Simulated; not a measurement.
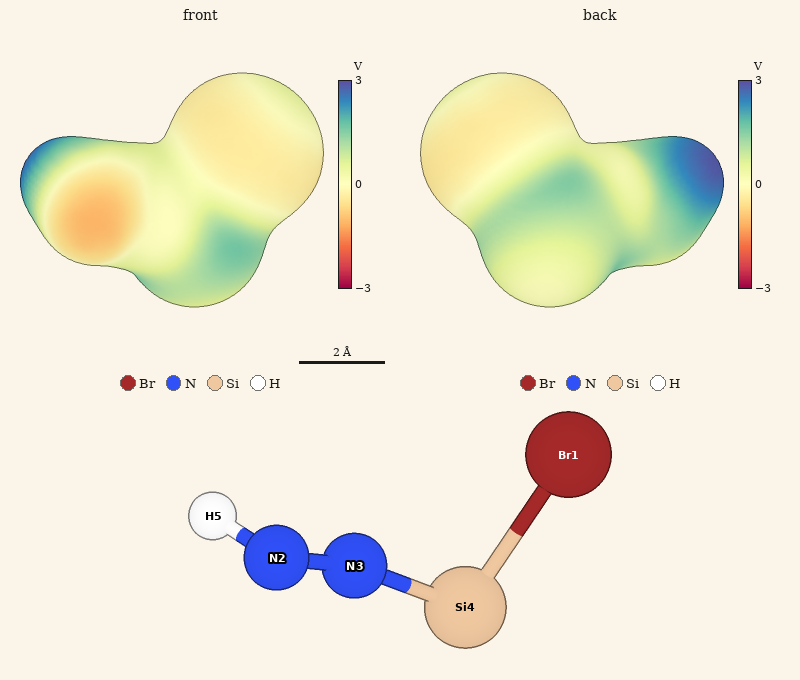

Figure 1: BrHN2Si (SMILES [NH-][N+]#[Si]Br). The electrostatic potential painted on the density surface at 0.004 e/bohr³, seen from the front and from behind; the colour scale runs from red (negative) to blue (positive). The bare structure is drawn below in the same view.

Geometry: B3LYP-D3(BJ)/def2-SVP.

The calculation used isolated molecule in a Gaussian basis; Kohn-Sham density functional theory, functional PBE0.

The calculation's input:

```
crystal:
  periodic: [false, false, false]
  atoms:
    - {symbol: Br, position_ang: [0.922286, -0.597688, 3.038061]}
    - {symbol: N, position_ang: [-0.025453, -3.039633, 0.032563]}
    - {symbol: N, position_ang: [0.795763, -2.369143, 0.625803]}
    - {symbol: Si, position_ang: [2.145476, -1.776890, 1.487923]}
    - {symbol: H, position_ang: [-0.388460, -2.519199, -0.803190]}
basis:
  gaussian:
    orbitals: def2-TZVPD
hamiltonian:
  xc: {name: PBE0}
output: {forces: true, orbitals: {seedname: orbitals}}
```

Run with:

```sh
dft run input.yaml --threads 1 --pin off --max-ram 2610MiB --events-out events.jsonl --progress --plain --runs-dir runs
```

Q: Which sites attract a positive test charge, and which a negative one?

A: A positive charge is drawn to the negative regions and a negative charge to the positive ones. The most negative region (about −1.1 V) lies over N2, the most positive (about +2.8 V) over H5. Br1 shows a σ-hole: about +0.5 V at the tip opposite its bond, against about −0.4 V on its flanks. N2 is a likely acceptor of a hydrogen bond.

Q: How polar is the molecule by this calculation?

A: Its dipole moment is 2.20 D.

Cost: the run behind this (5 atoms in its input) needed 6.6 s (wall time) on one thread of Intel Xeon 6975P-C (Granite Rapids). The host was shared, so the time is rough. The program was a development build.
